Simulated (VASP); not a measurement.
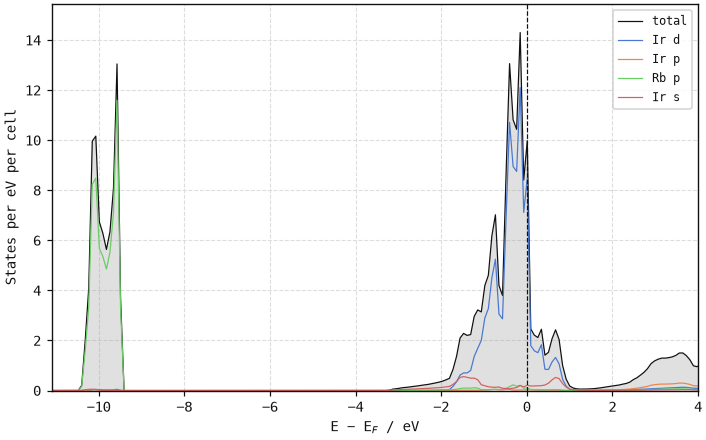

Density of states. Energies are counted from the Fermi level. The partial curves are projected inside the PAW spheres; the rest of the total lies in parts that aren't drawn and between the spheres.

This input was run:

POSCAR:
```
RbIr
1.0
    3.8562310000      0.0000000000      0.0000000000
    0.0000000000      3.8562310000      0.0000000000
    0.0000000000      0.0000000000      3.8562310000
Ir Rb
1 1
Direct
    0.5000000000      0.5000000000      0.5000000000
    0.0000000000      0.0000000000      0.0000000000
```

INCAR.step1:
```
PREC = Accurate
ENCUT = 520
EDIFF = 1E-6
ISMEAR = -1
SIGMA = 0.1
LREAL = F
LASPH = T
NELM = 80
ALGO = Fast
ISIF = 2
LWAVE = F
LCHARG = T
LMAXMIX = 4
GGA = PE
NBANDS = 16
```

KPOINTS.step1:
```
regular mesh
0
Gamma
  9 9 9
```

INCAR.step2:
```
PREC = Accurate
ENCUT = 520
EDIFF = 1E-6
ISMEAR = -5
SIGMA = 0.1
LREAL = F
LASPH = T
NELM = 80
ALGO = Fast
ISIF = 2
LWAVE = F
LCHARG = F
LMAXMIX = 4
GGA = PE
LORBIT = 11
NBANDS = 16
NEDOS = 1001
ICHARG = 11
```

KPOINTS.step2:
```
regular mesh
0
Gamma
  14 14 14
```

System: CsCl-type RbIr, space group Pm-3m (No. 221), 2 atoms in the cell.

Level of theory: PBE, VASP PAW PBE potentials, release 64 (Ir, Rb_sv), no spin polarisation, no spin-orbit coupling, 9×9×9 k mesh in the self-consistent step, 520 eV cutoff, Fermi-Dirac smearing of 0.1 eV; code VASP 6.6.1.

Metal or insulator, and how many states lie at the Fermi level?

It is a metal. The density of states is about 7.6 per eV and cell at the Fermi level (mean within 0.1 eV) and changes fast nearby: within 0.3 eV it runs from 2.1 to 14 per eV and cell.

The density of states was taken on a 14×14×14 mesh. Spin-orbit coupling is left out, which matters for Ir. The cell was built by a generator and needn't be a form met in nature. The cell was built from a pattern and not relaxed, so its bond lengths can be off.

Cost: the VASP run behind this (2 atoms in its input) took 56 s (wall time) on one MPI rank of Intel Xeon 6975P-C (Granite Rapids). Launch command: `mpirun -np 1 vasp_std > vasp.out`. The host was shared, so the time is rough.
